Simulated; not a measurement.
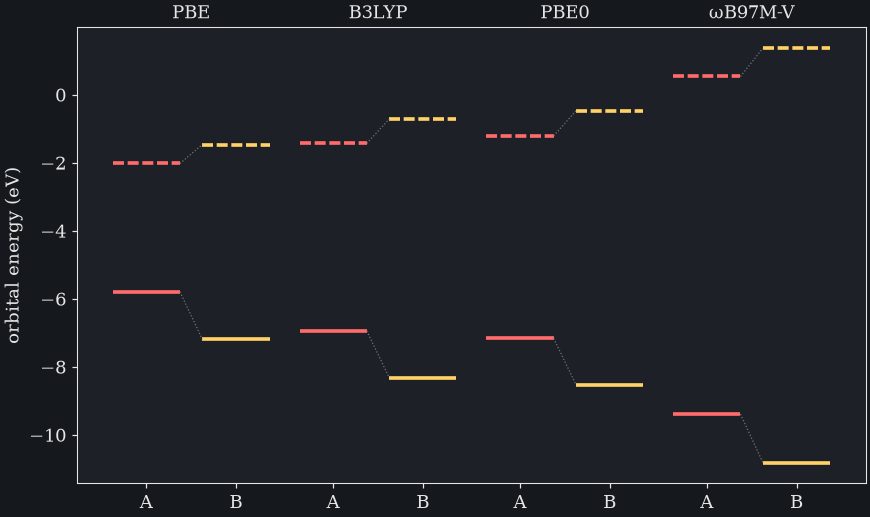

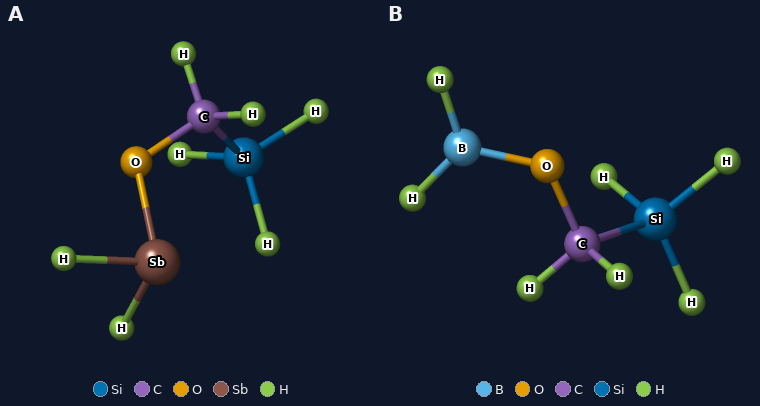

One change: A, CH₇OSbSi (SMILES [SiH3]C[O][SbH2]), becomes B, CH₇BOSi (SMILES BOC[SiH3]). SbH₂ on O is replaced by BH₂. HOMO (solid) and LUMO (dashed) computed in def2-TZVPP at PBE0-D4/def2-TZVP geometries, both minima by their frequencies, gas phase. Empty levels above zero depend strongly on the basis.

What does the change do to HOMO and LUMO?

PBE: the HOMO falls by 1.40 eV, the LUMO rises by 0.56 eV, and the separation goes from 3.77 to 5.73 eV. B3LYP: the HOMO falls by 1.37 eV, the LUMO rises by 0.71 eV, and the separation goes from 5.52 to 7.60 eV. PBE0: the HOMO falls by 1.37 eV, the LUMO rises by 0.74 eV, and the separation goes from 5.95 to 8.06 eV. ωB97M-V: the HOMO falls by 1.43 eV, the LUMO rises by 0.83 eV, and the separation goes from 9.93 to 12.19 eV.

Do the functionals agree on the effect?

They agree on the direction for both levels; the HOMO shift lies between −1.43 and −1.37 eV and the LUMO shift between 0.56 and 0.83 eV, while the separations themselves differ by up to 6.5 eV between functionals.

Caveats: core potentials past krypton; spin-orbit coupling is left out, and with Sb it can shift these values; one conformer of each flexible molecule.
